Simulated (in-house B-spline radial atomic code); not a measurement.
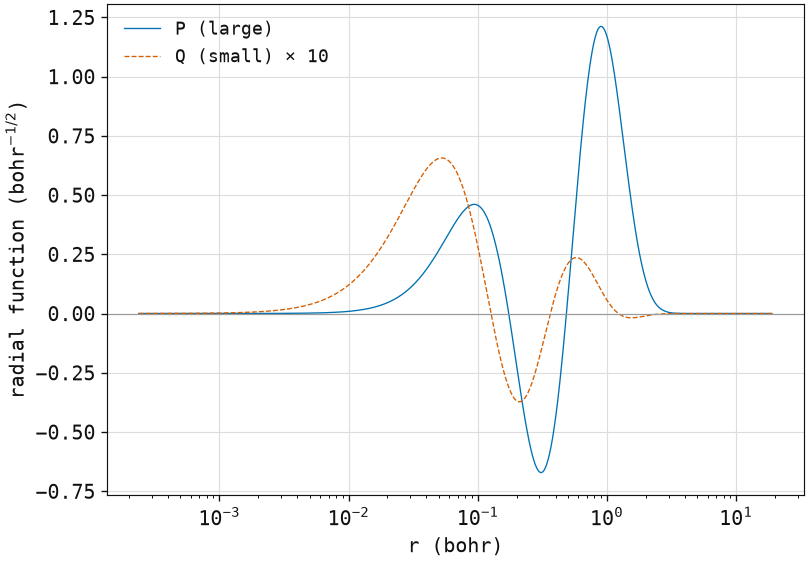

The Po¹⁴⁺ ion; electrons: [Xe] 4f14 5d1 8g1 (open shells shared over both j by 2j + 1). The calculation used an in-house B-spline radial code at this level: Dirac-Hartree-Fock, average of configuration, Fermi nucleus, basis-set limit.

The plot shows the large and small radial components of one occupied spinor.

### Which spinor (n, l, j) is it?

It is 5d3/2. The spinor has κ = 2: the large component has l = 2 and 2 radial nodes (r = 0.174 and 0.486 bohr), the small one has l = 1. The small component carries 0.059 % of the norm; ⟨r⟩ = 0.961 bohr and the eigenvalue is −297.4 eV. The nodes of P give n − l − 1 and its extent picks the shell; Q has as many nodes as P for κ < 0 and one more for κ > 0.

Timing: the calculation behind this took 1.7 s on one thread (processor not recorded).
